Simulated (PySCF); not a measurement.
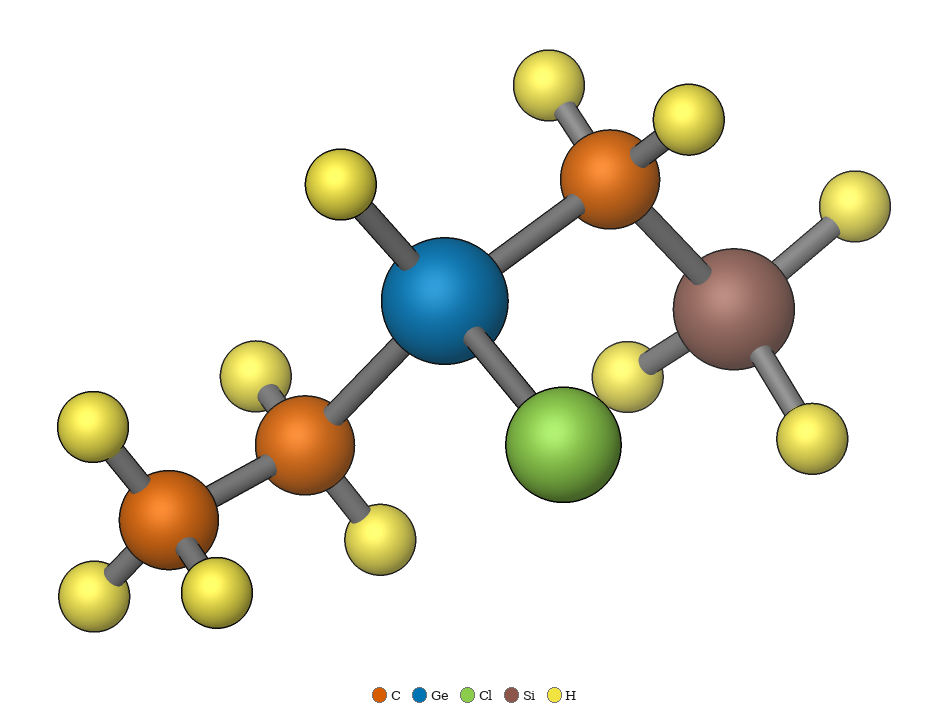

The computed structure is the end point of a GFN2-xTB optimisation. No frequency run is at hand to confirm it as a minimum. Level of theory: B3LYP/def2-SVPD, gas phase (PySCF 2.14.0). Excitations: vertical, linear response.

Predict the main results.

The species is C3H11ClGeSi (`C[CH2][Ge@@H]([Cl])[CH2][SiH3]`).
- dipole moment: 2.29 D
- HOMO energy (Kohn–Sham orbital): −7.87 eV
- LUMO energy (Kohn–Sham orbital): 0.01 eV
- HOMO–LUMO gap: 7.88 eV
- mean static polarisability: 108.8 bohr³
- lowest vertical singlet excitation: 6.89 eV
- its oscillator strength: 0.014
- brightest of the 8 lowest singlets: 7.61 eV
- its oscillator strength: 0.08

The geometry is semi-empirical. Around Ge, Si such bond lengths and angles can be off by a tenth of an ångström or more and by several degrees, and values that hang on the shape move with them.

The TDDFT B3LYP/def2-SVPD run behind this (17 atoms in its input) needed 2 min (wall time) on one thread of Arm Neoverse N1, with a peak memory of 1 GiB. The host was shared with other jobs, which can slow a run.
